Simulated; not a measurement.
# The potential across B/Zr(0001)

A slab of B/Zr(0001) between vacuum on both sides (PBE, 6 × 6 k-points in the plane). The curve is the electrostatic potential energy of an electron, averaged over planes parallel to the surface; zero is the Fermi level.

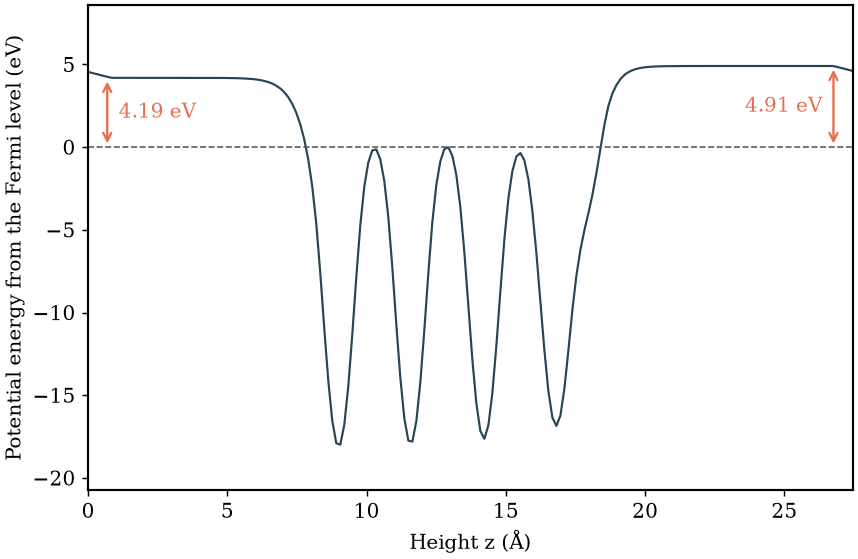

Away from the slab the potential is flat, and its height above the Fermi level is the work function: 4.91 eV on the upper face and 4.19 eV on the lower one. The difference of 0.72 eV is the step that the slab's dipole makes between its two sides. The kink at the cell's edge is the counter-step of the dipole correction. There is one B atom to 18.1 Å² of surface. B sits on the upper face alone, in fcc hollows; whether it would rather sit elsewhere isn't told here. The lower face is bare. Near the atoms the curve depends on how their cores are smoothed; only its flat parts count here. With so few layers the work function can still change by about a tenth of an eV as the slab grows.

Values given without a source come from calculations.

Run time: 6.8 min on 4 threads of Arm Neoverse V1, shared host (relaxation of atoms and DOS, PBE, Zr8B, 18 atoms, k-mesh 6×6×1, cutoff 420 eV).
